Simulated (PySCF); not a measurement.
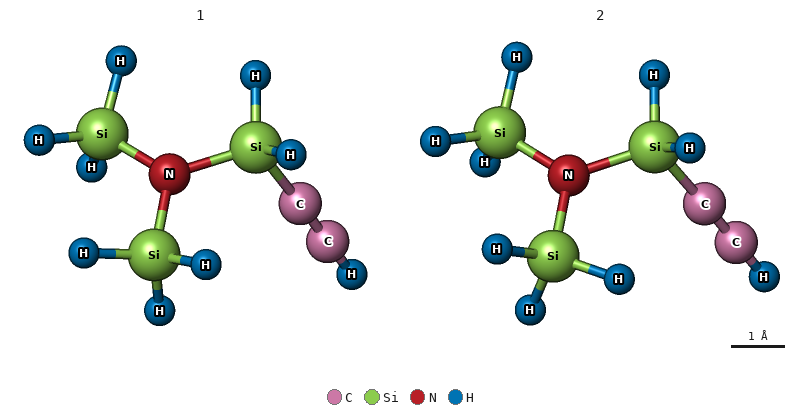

Two geometries of C2H9NSi3, drawn at one scale. One is the start of a relaxation, the other its converged end. Style: ball-and-stick. Shown from a free direction.

All numbers below come from PySCF 2.14.0, density-fitted response routines, PBE0-D3(BJ)/def2-SVP geometry optimisation, gas phase. 

Which of the two is the end point?

Answer. Structure 2 is the relaxed one. The start comes from GFN2-xTB. The largest move after the best rigid fit is that of an H atom, 0.59 Å. Largest moves by element: H 0.59 Å, C 0.21 Å, N 0.08 Å, Si 0.06 Å. Near-neighbour distances that change, for instance: H–Si 1.462 → 1.495 Å, C–H 1.053 → 1.076 Å, C–C 1.202 → 1.217 Å, C–Si 1.854 → 1.839 Å. Bond angles that change, for instance: N–Si–H 107.4° → 110.1°, N–Si–H 108.0° → 110.5°, H–Si–H 110.2° → 107.9°. Among other motions, groups turn about N–Si by about 20°. After 12 geometry steps the energy has fallen by 12.7 kJ/mol. Largest force component: 1.5 eV/Å at the start, 0.0088 eV/Å at the end. The run took about 110 core-seconds on a shared host.
